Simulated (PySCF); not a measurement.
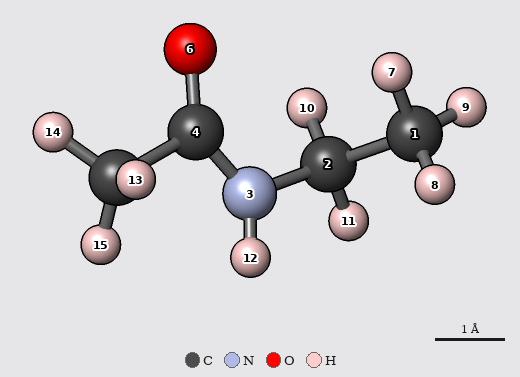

C4H9NO, before the relaxation. The picture is a ball-and-stick view, seen at a tilt.

The start comes from MMFF94s. Its atoms were then displaced at random by about 0.03 Å.

Method: PBE0-D3(BJ)/def2-SVP geometry optimisation, gas phase (PySCF).

```xyz
15

C     2.0871   -0.2073    0.7396
C     1.2710    0.4023   -0.4881
N    -0.1095   -0.1364   -0.6071
C    -1.0152    0.4375    0.0747
C    -2.4225   -0.3147   -0.1688
O    -1.0392    1.4240    0.8109
H     1.5408    0.1277    1.6578
H     2.1395   -1.2064    0.6676
H     3.0358    0.2910    0.8277
H     1.2230    1.5009   -0.3967
H     1.7915    0.1372   -1.3739
H    -0.1766   -0.9530   -1.1259
H    -2.5713   -1.0967    0.5388
H    -3.2983    0.4017    0.0460
H    -2.4889   -0.7113   -1.1585
```

Question: Predict the outcome.

Answer: The energy falls by 106.4 kJ/mol in 11 geometry steps. The largest move after the best rigid fit is that of H13, 0.21 Å. Largest moves by element: H 0.21 Å, C 0.12 Å, O 0.12 Å, N 0.07 Å. Among the contacts that change: C4–C5 1.614 → 1.513 Å, C1–H8 1.003 → 1.102 Å, N3–C4 1.271 → 1.362 Å, C1–C2 1.595 → 1.521 Å. Bond angles that change, for instance: N3–C4–O6 134.2° → 122.5°, C4–N3–H12 128.2° → 118.9°, H8–C1–H9 114.9° → 107.9°.

Final geometry:

```xyz
15

C     2.0568   -0.1921    0.7108
C     1.2791    0.4335   -0.4368
N    -0.0505   -0.1081   -0.5932
C    -1.1267    0.4473    0.0300
C    -2.4304   -0.2988   -0.1486
O    -1.0431    1.4593    0.6983
H     1.5424   -0.0054    1.6651
H     2.1607   -1.2813    0.5817
H     3.0677    0.2387    0.7782
H     1.1559    1.5117   -0.2586
H     1.8222    0.3139   -1.3883
H    -0.1681   -0.9831   -1.0853
H    -2.5821   -0.9702    0.7110
H    -3.2512    0.4292   -0.1504
H    -2.4655   -0.8981   -1.0700
```

After the run, drawn alike:

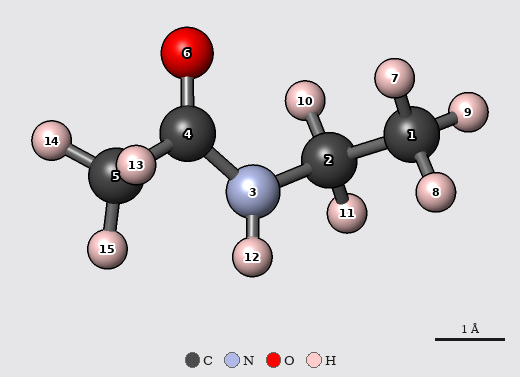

Time and hardware: the PBE0-D3(BJ)/def2-SVP geometry optimisation behind this (15 atoms in its input) needed 38 s of wall time on one thread of AMD EPYC 9B45, with a peak memory of 0.53 GiB. The host was shared with other jobs.
